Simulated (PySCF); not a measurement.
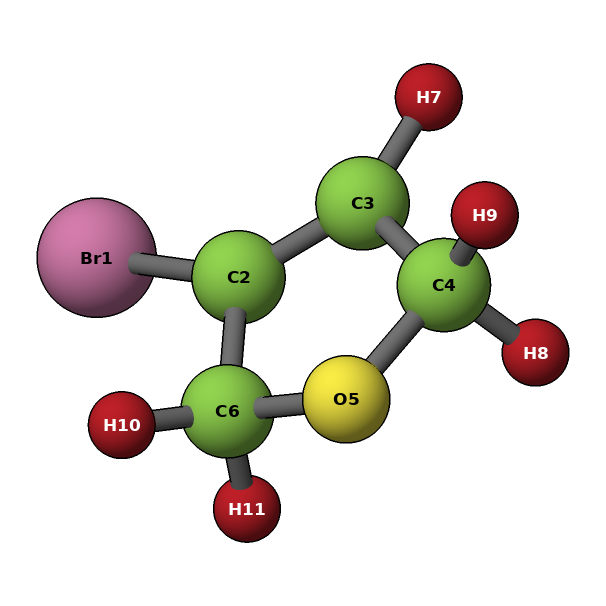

The questions are on isotropic NMR shieldings of the H atoms. Geometry: a frame of a GFN2-xTB molecular-dynamics simulation, not a minimum. Properties computed with GIAO PBE0/pcSseg-1 NMR shielding, non-relativistic, gas phase (PySCF 2.14.0).

List the isotropic NMR shieldings of the H atoms.

```
atom  σ (ppm)
  H7    24.40
  H8    26.05
  H9    28.04
 H10    26.95
 H11    27.37
```

The PBE0/pcSseg-1 NMR shielding run behind this (11 atoms in its input) took 40 s (wall time) on one thread (processor not recorded).
